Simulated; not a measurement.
Geometry relaxation, with input and output: SiH4O

System: SiH4O.
Method: RKS PBE/def2-TZVP.

The input holds or restrains some coordinates. It belongs to a series of runs on one base structure; here: pulled along the bonds that form and break, towards end B.

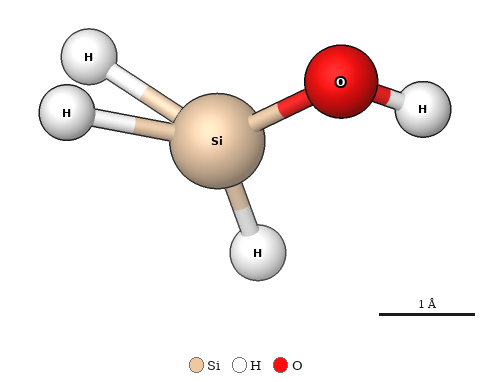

The structure as given in the input (ball-and-stick view, seen at a tilt). Bond lengths as drawn: H–O 1.01 Å, H–Si 1.46 to 1.66 Å and O–Si 1.68 Å.

## Summary

```csv
quantity,value
outcome,converged under the restraints of the input
total energy,−9983.3842 eV
mean-field energy,−9983.3842 eV
"largest force (length of the vector) at the end, held atoms and coordinates included",1.634 eV/Å
hardware,"2 threads of Intel Xeon (Granite Rapids), 32 GiB of memory available, shared host"
wall time,6.6 s (CPU time 12 s)
peak memory,0.15 GiB
```

## The input
```yaml
crystal:
  periodic: [false, false, false]
  atoms:
    - { symbol: Si, position_ang: [0.0, 0.0, 0.0] }
    - { symbol: H, position_ang: [0.9994, 0.0, 1.3254] }
    - { symbol: H, position_ang: [1.5827, 0.0, 0.5009] }
    - { symbol: O, position_ang: [-0.7913, 1.3709, -0.5594] }
    - { symbol: H, position_ang: [-1.7491, 1.1401, -0.7818] }
    - { symbol: H, position_ang: [-0.6877, -1.1914, -0.4862] }
basis:
  gaussian: { orbitals: def2-TZVP }
hamiltonian:
  xc: pbe
relax:
  f_tol: 0.15
  max_steps: 25
  restrain:
    - { distance: [1, 2], at: 0.66, k: 30.0 }
    - { distance: [0, 1], at: 2.66, k: 30.0 }
    - { distance: [0, 2], at: 2.66, k: 30.0 }
output:
  orbitals: {}
```

Run as:
```bash
dft run input.yaml --threads 2 --pin off --max-ram 3072MiB --backend cpu --events-out ev --progress --plain --runs-dir out
```

## Log
```
The last accepted step is kept in [file] (removed where the run ends without a failure and the disk answers)
Engine: dft, x86_64-unknown-linux-gnu
Functional definition: PBE
  parameter kappa = 0.804
  parameter beta = 0.06672455060314922
  exchange = pbe_x(kappa = kappa, mu = beta*pi^2/3)
  correlation = pbe_c(beta = beta)
579 factors; their error is unknown
mean field evaluation 1: about -9975.7807 eV, gradient 5.8e1 eV
mean field evaluation 2: about -9934.1136 eV, gradient 1.5e2 eV
mean field evaluation 4: about -9981.0325 eV, gradient 9.8e0 eV
mean field evaluation 8: about -9981.4700 eV, gradient 2.2e-1 eV
mean field evaluation 16: about -9981.4599 eV, gradient 4.7e-5 eV
mean field -9981.45991621 eV, -366.8118862441 hartree, gradient 4.7e-5 eV, S^2 0.000000; 0 other end points of the search recorded, 0 dependent functions left out
the calculation of the forces begins
reference -9981.45995170 eV, -366.8118875486 hartree; 13, 13 occupied and 79, 79 virtual orbitals, 579 factors
relax step   1: F+E_penalty+E_count = -9981.45991621 eV  Δ(F+E_penalty+E_count) = +0.000e0 eV  max|allowed force component| = 3.510e0 eV/Å  E_restraint = 31.83604869 eV  max|allowed force component, restraints' pulls added| = 4.445e1 eV/Å  Δτ_max = 0.0000 Å  (26 SCF iters, accepted)
  distance H 1 - H 2 = 1.0100 Å
  distance Si 0 - H 1 = 1.6600 Å
  distance Si 0 - H 2 = 1.6601 Å
these checks for a lower state are left out or cut short: starts, cluster_reference, orbital_swaps, neighbouring_geometries, increment
579 factors; their error is unknown
mean field -9980.09535475 eV, -366.7617395356 hartree, gradient 9.5e-6 eV, S^2 0.000000; 0 other end points of the search recorded, 0 dependent functions left out
[... from here on the field's lines of each further geometry are left out, up to the last ...]
relax step   2: F+E_penalty+E_count = -9980.09535475 eV  Δ(F+E_penalty+E_count) = +1.365e0 eV  max|allowed force component| = 5.290e0 eV/Å  E_restraint = 16.52132661 eV  max|allowed force component, restraints' pulls added| = 2.806e1 eV/Å  Δτ_max = 0.1950 Å  (39 SCF iters, accepted)
relax step   3: F+E_penalty+E_count = -9978.74270098 eV  Δ(F+E_penalty+E_count) = +1.353e0 eV  max|allowed force component| = 6.718e0 eV/Å  E_restraint = 5.76877393 eV  max|allowed force component, restraints' pulls added| = 1.350e1 eV/Å  Δτ_max = 0.1945 Å  (54 SCF iters, accepted)
relax step   4: F+E_penalty+E_count = -9980.15806702 eV  Δ(F+E_penalty+E_count) = -1.415e0 eV  max|allowed force component| = 8.046e0 eV/Å  E_restraint = 0.72868739 eV  max|allowed force component, restraints' pulls added| = 5.052e0 eV/Å  Δτ_max = 0.1943 Å  (44 SCF iters, accepted)
relax step   5: F+E_penalty+E_count = -9981.86194861 eV  Δ(F+E_penalty+E_count) = -1.704e0 eV  max|allowed force component| = 4.004e0 eV/Å  E_restraint = 0.02646472 eV  max|allowed force component, restraints' pulls added| = 3.712e0 eV/Å  Δτ_max = 0.1952 Å  (34 SCF iters, accepted)
relax step   6: F+E_penalty+E_count = -9982.80381391 eV  Δ(F+E_penalty+E_count) = -9.419e-1 eV  max|allowed force component| = 1.721e0 eV/Å  E_restraint = 0.11803323 eV  max|allowed force component, restraints' pulls added| = 2.441e0 eV/Å  Δτ_max = 0.1944 Å  (35 SCF iters, accepted)
relax step   7: F+E_penalty+E_count = -9983.05478438 eV  Δ(F+E_penalty+E_count) = -2.510e-1 eV  max|allowed force component| = 2.287e0 eV/Å  E_restraint = 0.04757777 eV  max|allowed force component, restraints' pulls added| = 2.193e0 eV/Å  Δτ_max = 0.1947 Å  (34 SCF iters, accepted)
relax step   8: F+E_penalty+E_count = -9983.21659407 eV  Δ(F+E_penalty+E_count) = -1.618e-1 eV  max|allowed force component| = 1.095e0 eV/Å  E_restraint = 0.14135538 eV  max|allowed force component, restraints' pulls added| = 2.376e0 eV/Å  Δτ_max = 0.1229 Å  (28 SCF iters, accepted)
relax step   9: F+E_penalty+E_count = -9983.24020727 eV  Δ(F+E_penalty+E_count) = -2.361e-2 eV  max|allowed force component| = 1.317e0 eV/Å  E_restraint = 0.03867009 eV  max|allowed force component, restraints' pulls added| = 1.114e0 eV/Å  Δτ_max = 0.1990 Å  (33 SCF iters, accepted)
relax step  10: F+E_penalty+E_count = -9983.32509488 eV  Δ(F+E_penalty+E_count) = -8.489e-2 eV  max|allowed force component| = 1.389e0 eV/Å  E_restraint = 0.04234127 eV  max|allowed force component, restraints' pulls added| = 3.209e-1 eV/Å  Δτ_max = 0.1511 Å  (28 SCF iters, accepted)
relax step  11: F+E_penalty+E_count = -9983.22408832 eV  Δ(F+E_penalty+E_count) = +1.010e-1 eV  max|allowed force component| = 1.967e0 eV/Å  E_restraint = 0.05435295 eV  max|allowed force component, restraints' pulls added| = 1.967e0 eV/Å  Δτ_max = 0.1955 Å  (33 SCF iters, rejected (line search))
relax step  12: F+E_penalty+E_count = -9983.36460512 eV  Δ(F+E_penalty+E_count) = -3.951e-2 eV  max|allowed force component| = 1.260e0 eV/Å  E_restraint = 0.04680476 eV  max|allowed force component, restraints' pulls added| = 2.233e-1 eV/Å  Δτ_max = 0.0974 Å  (28 SCF iters, accepted)
the calculation of the forces begins
reference -9983.38422650 eV, -366.8826033430 hartree; 13, 13 occupied and 79, 79 virtual orbitals, 579 factors
relax step  13: F+E_penalty+E_count = -9983.38419236 eV  Δ(F+E_penalty+E_count) = -1.959e-2 eV  max|allowed force component| = 1.258e0 eV/Å  E_restraint = 0.04654282 eV  max|allowed force component, restraints' pulls added| = 5.782e-2 eV/Å  Δτ_max = 0.1000 Å  (28 SCF iters, accepted)
  distance H 1 - H 2 = 0.7156 Å
  distance Si 0 - H 1 = 2.6625 Å
  distance Si 0 - H 2 = 2.6585 Å
579 factors; their error is unknown
mean field evaluation 128: about -9983.3841 eV, gradient 2.0e-1 eV
```

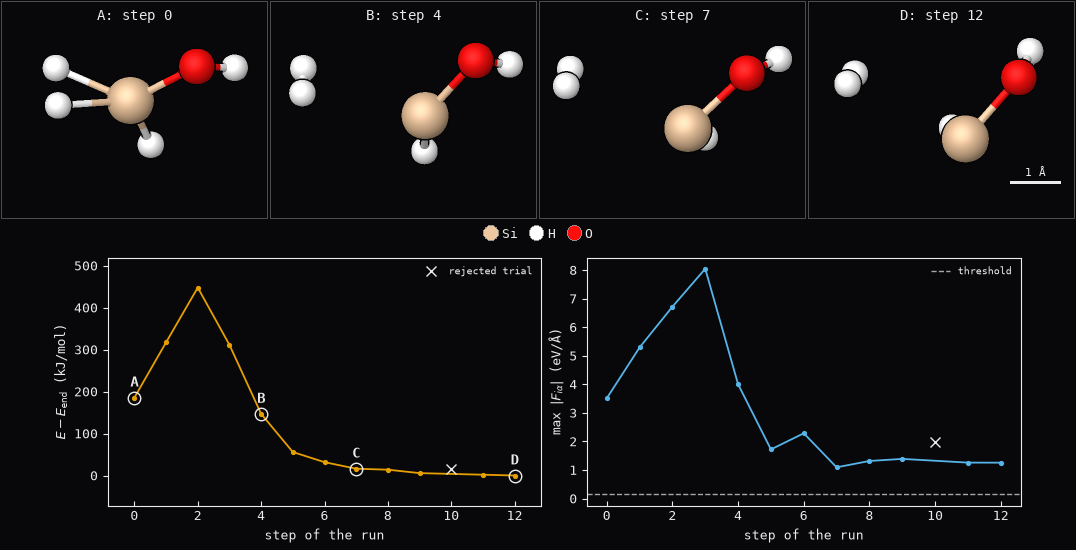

Frames of the restrained relaxation (ball-and-stick view, seen at a tilt) above the curves, on which the letters mark them (the first geometry is step 0 here and step 1 in the log).

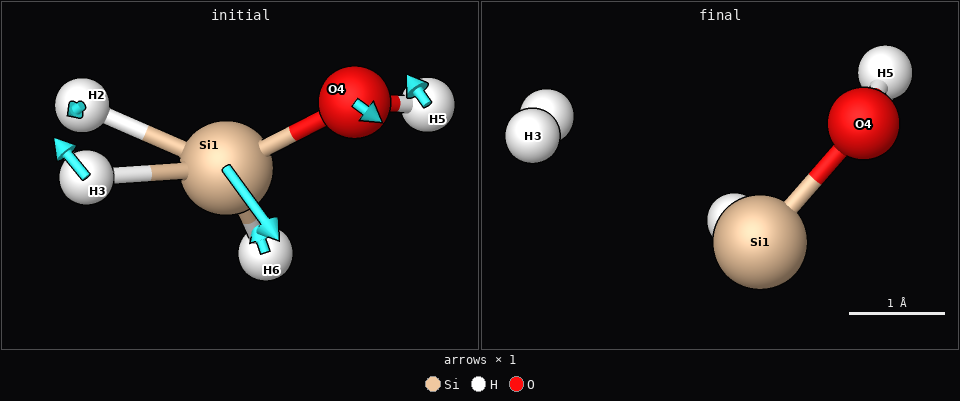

Before (left) and after (right) the restrained relaxation, at one scale (ball-and-stick view, seen at a tilt). The teal arrows give the displacements, at true length. The energy falls by 185.7 kJ/mol in 12 geometry steps. Largest force component: 3.5 eV/Å at the start, 1.3 eV/Å at the end. The line search rejected the trial step at point 10 (counted from 0) and went back. The atom that moves furthest after the best rigid fit is Si1 (1.07 Å). Largest moves by element: Si 1.07 Å, H 0.58 Å, O 0.38 Å. Among the contacts that change: Si1–H2 1.660 → 2.663 Å, H2–H3 1.010 → 0.716 Å, Si1–H6 1.459 → 1.566 Å, O4–H5 1.010 → 0.973 Å. New bonds form: H2–H3 (1.01 → 0.72 Å). Bonds break: Si1–H2 (1.66 → 2.66 Å), Si1–H3 (1.66 → 2.66 Å). Among the angles that change: O4–Si1–H6 109.5° → 98.0°, Si1–O4–H5 109.5° → 117.1°. (Atoms are counted from 1 in the order of the input.)

```
mean field -9983.38419236 eV, -366.8826020884 hartree, gradient 6.8e-5 eV, S^2 0.000000; 1 other end points of the search recorded, 0 dependent functions left out
the calculation of the forces begins
reference -9983.38422650 eV, -366.8826033430 hartree; 13, 13 occupied and 79, 79 virtual orbitals, 579 factors
Total energy: -9983.38422650 eV, -366.8826033430 hartree
Atom 0 at     0.044401    -0.002252    -1.068747 Å, force    -0.026191    -0.024495    -0.013127 eV/Å
Atom 1 at     1.114805    -0.200529     1.361058 Å, force    -1.257874    -0.685444     0.786001 eV/Å
Atom 2 at     1.674744     0.096472     1.028825 Å, force     1.233213     0.685295    -0.765999 eV/Å
Atom 3 at    -1.003488     1.292886    -0.877011 Å, force    -0.039367    -0.040434     0.026124 eV/Å
Atom 4 at    -1.779466     1.153694    -0.307246 Å, force     0.050907     0.035758    -0.007930 eV/Å
Atom 5 at    -0.696996    -1.020671    -0.137979 Å, force     0.039312     0.029321    -0.025069 eV/Å
Dipole moment:    -0.200112    -0.069162     0.250494 e Å
```

## Trajectory as extended XYZ (Å, eV, eV/Å), 13 frames, from step=1 to step=13
```
6
Properties=species:S:1:pos:R:3:forces:R:3 step=1 energy=-9981.45992
Si    0.0000    0.0000    0.0000    2.2159   0.2698   1.3504
H     0.9994    0.0000    1.3254   -3.1839  -0.0612   1.5580
H     1.5827    0.0000    0.5009    0.0681   0.1431  -3.5100
O    -0.7913    1.3709   -0.5594   -0.9822  -0.1666  -0.2288
H    -1.7491    1.1401   -0.7818    1.5411   0.3958   0.5831
H    -0.6877   -1.1914   -0.4862    0.3410  -0.5809   0.2472
6
Properties=species:S:1:pos:R:3:forces:R:3 step=2 energy=-9980.09535
Si   -0.1575   -0.0097   -0.1146    5.2902   0.2932   2.9637
H     1.0996   -0.0008    1.3854   -2.3239  -0.0789  -0.0397
H     1.6710    0.0007    0.5757   -1.4078   0.0468  -2.1688
O    -0.8126    1.3912   -0.5723   -1.3255   1.3206  -0.7504
H    -1.7480    1.1474   -0.7815    0.3775   0.6670   0.3334
H    -0.6984   -1.2092   -0.4938   -0.6105  -2.2487  -0.3383
6
Properties=species:S:1:pos:R:3:forces:R:3 step=3 energy=-9978.74270
Si   -0.3087   -0.0144   -0.2368    6.7179  -0.5648   0.4776
H     1.2288    0.0004    1.4153   -0.1827  -0.0596  -0.1040
H     1.7368    0.0024    0.6905   -1.9895   0.0059  -0.1492
O    -0.8343    1.4178   -0.5866   -2.0361   3.0686  -0.6153
H    -1.7535    1.1604   -0.7799   -0.8302   1.1181   0.2266
H    -0.7150   -1.2469   -0.5036   -1.6793  -3.5681   0.1643
6
Properties=species:S:1:pos:R:3:forces:R:3 step=4 energy=-9980.15807
Si   -0.3702   -0.0200   -0.4211    8.0461   0.7051   0.0609
H     1.3633    0.0010    1.4402    0.4711  -0.0430   0.9316
H     1.7824    0.0034    0.8312    0.4710  -0.0144   0.1649
O    -0.8763    1.4703   -0.5912   -2.9539   1.4365  -0.3488
H    -1.7839    1.1893   -0.7716   -2.0441   1.5943  -0.4819
H    -0.7611   -1.3244   -0.4886   -3.9903  -3.6785  -0.3267
6
Properties=species:S:1:pos:R:3:forces:R:3 step=5 energy=-9981.86195
Si   -0.2704    0.0142   -0.5474    4.0037  -0.4935  -0.7671
H     1.4612    0.0005    1.4891   -1.2309  -0.0448   2.2610
H     1.8995    0.0036    0.9523    1.6278   0.0003  -1.6594
O    -0.9651    1.5267   -0.5982   -1.2810  -0.9939   0.0785
H    -1.8632    1.2268   -0.7937   -1.4840   1.0215  -0.0923
H    -0.9079   -1.4523   -0.5032   -1.6356   0.5104   0.1793
6
Properties=species:S:1:pos:R:3:forces:R:3 step=6 energy=-9982.80381
Si   -0.1254   -0.0153   -0.6735    0.9557   0.4953  -0.6041
H     1.4688   -0.0045    1.5252   -0.5337  -0.0320   1.0314
H     1.9695    0.0016    1.0002    0.7112   0.0052  -0.6066
O    -1.0183    1.4582   -0.5896   -0.0025  -1.7210  -0.1872
H    -1.9458    1.2473   -0.7838   -0.5703   0.3860   0.2639
H    -0.9948   -1.3676   -0.4796   -0.5605   0.8665   0.1026
6
Properties=species:S:1:pos:R:3:forces:R:3 step=7 energy=-9983.05478
Si   -0.0311   -0.0142   -0.7090    0.3718  -0.8832  -0.5186
H     1.4971   -0.0138    1.5205   -1.9923  -0.1135   2.2868
H     1.9970    0.0080    1.0541    2.1724   0.0899  -1.8617
O    -1.0253    1.2849   -0.6368   -1.4751   0.8226  -0.2951
H    -2.0112    1.2442   -0.7375    0.8878  -0.1101   0.3659
H    -1.0724   -1.1896   -0.4924    0.0354   0.1942   0.0227
6
Properties=species:S:1:pos:R:3:forces:R:3 step=8 energy=-9983.21659
Si    0.0167   -0.0387   -0.7491   -0.6716   0.0420  -0.5571
H     1.4497   -0.1140    1.5249    0.0433  -0.0486   0.3464
H     1.9935    0.1071    1.0581    0.0738   0.0180   0.0459
O    -1.0110    1.2961   -0.7459   -0.7987  -0.0649   0.0886
H    -1.9937    1.1962   -0.6257    1.0948  -0.0439  -0.0308
H    -1.1012   -1.1271   -0.4635    0.2583   0.0973   0.1071
6
Properties=species:S:1:pos:R:3:forces:R:3 step=9 energy=-9983.24021
Si    0.0233    0.0052   -0.8789    0.2653  -0.4191  -0.3025
H     1.3251   -0.1249    1.4459   -1.3166  -0.5647   1.2626
H     1.8598    0.0852    1.0300    1.3147   0.5255  -1.0235
O    -0.9788    1.3204   -0.7174    0.7167   0.5110  -0.3721
H    -1.8904    1.1003   -0.5670   -1.1144  -0.0925   0.4471
H    -0.9850   -1.0666   -0.3136    0.1342   0.0398  -0.0116
6
Properties=species:S:1:pos:R:3:forces:R:3 step=10 energy=-9983.32510
Si    0.0538    0.0330   -0.9728   -0.1381  -0.3050  -0.0258
H     1.2241   -0.1025    1.4236   -1.3894  -0.3171   1.0754
H     1.8057    0.0128    1.0292    1.3490   0.2930  -0.9511
O    -0.9987    1.3246   -0.8091   -0.0544   0.0307  -0.1133
H    -1.8660    1.0874   -0.4448   -0.0598   0.1208   0.1491
H    -0.8649   -1.0357   -0.2273    0.2928   0.1775  -0.1343
6
Properties=species:S:1:pos:R:3:forces:R:3 step=11 energy=-9983.22409 accepted=F
Si    0.0918    0.0503   -1.0723   -0.6423  -0.4563   0.3030
H     1.1164   -0.0927    1.3968   -1.3963  -0.1777   0.8616
H     1.7341   -0.0330    1.0427    1.3845   0.1859  -0.8119
O    -1.0403    1.2857   -0.9459   -1.8314  -0.3077   1.8695
H    -1.8081    1.1117   -0.2596    1.9670   0.4484  -1.9080
H    -0.7397   -1.0024   -0.1628    0.5184   0.3073  -0.3142
6
Properties=species:S:1:pos:R:3:forces:R:3 step=12 energy=-9983.36461
Si    0.0511    0.0156   -1.0234   -0.0672  -0.2136   0.0095
H     1.1708   -0.1753    1.3871   -1.2596  -0.5896   0.8668
H     1.7386    0.0777    1.0324    1.2143   0.5719  -0.8031
O    -0.9952    1.3107   -0.8481   -0.1338   0.0039  -0.0106
H    -1.8215    1.1141   -0.3742    0.0499   0.1124   0.0419
H    -0.7899   -1.0232   -0.1750    0.1963   0.1149  -0.1046
6
Properties=species:S:1:pos:R:3:forces:R:3 step=13 energy=-9983.38419
Si    0.0444   -0.0023   -1.0687   -0.0262  -0.0245  -0.0131
H     1.1148   -0.2005    1.3611   -1.2579  -0.6854   0.7860
H     1.6747    0.0965    1.0288    1.2332   0.6853  -0.7660
O    -1.0035    1.2929   -0.8770   -0.0394  -0.0404   0.0261
H    -1.7795    1.1537   -0.3072    0.0509   0.0358  -0.0079
H    -0.6970   -1.0207   -0.1380    0.0393   0.0293  -0.0251
```

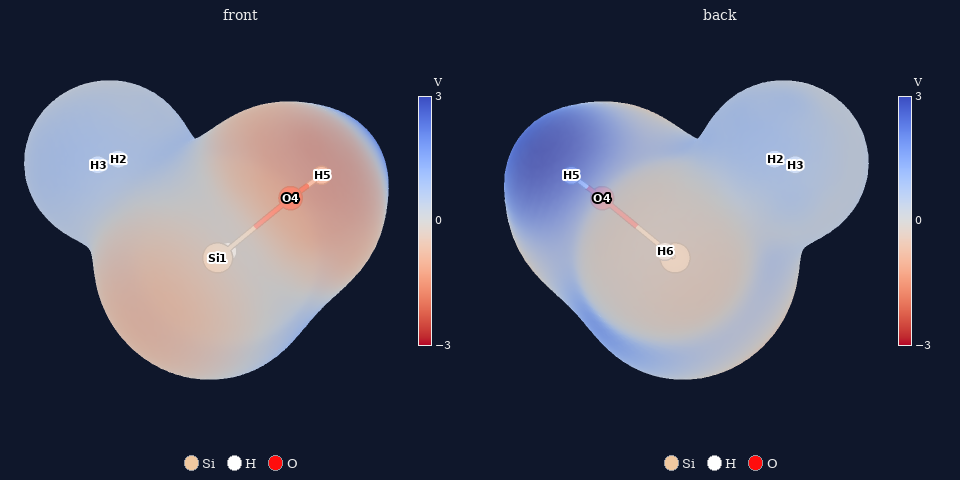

The electrostatic potential painted on the density surface at 0.002 e/bohr³, seen at a tilt and from behind; red is negative and blue positive. A positive charge is drawn to the negative regions and a negative charge to the positive ones.

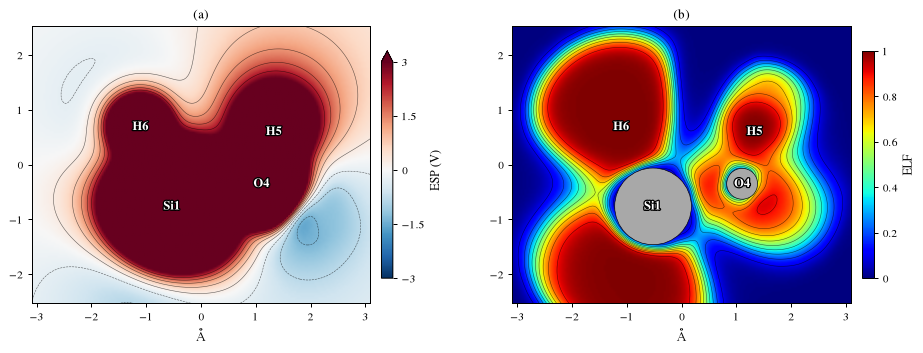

(a) molecular electrostatic potential; (b) electron localisation function on the plane of atoms O4, Si1 and H6. Grey discs, where drawn, cover atomic cores. Atoms in the plane: Si, O and H. O–H (0.97 Å): the ELF climbs to about 1 towards the hydrogen, as it does in any bond to H (a covalent bond by its length). Si–H (1.57 Å): the ELF climbs to about 1 towards the hydrogen.

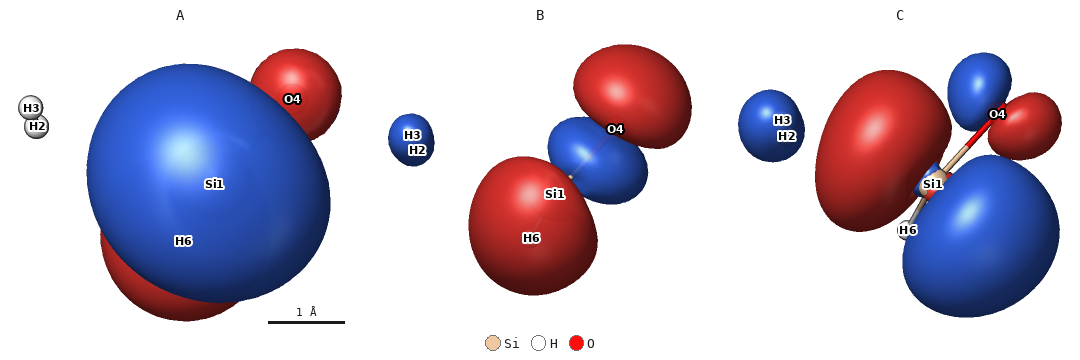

Three frontier orbitals at ±0.1 Å⁻³ᐟ² (blue and red are the two phases). B is the HOMO−1 (−8.16 eV). Its weight (Hirshfeld) is mainly on O4 (55 %), Si1 (25 %) and H6 (10 %). A is the HOMO (−5.55 eV). By Hirshfeld shares it lies mainly on Si1 (70 %) and H6 (20 %). C is the LUMO (−2.60 eV). By Hirshfeld shares it lies mainly on Si1 (75 %) and O4 (10 %). The HOMO–LUMO gap is 2.95 eV between the orbital energies.
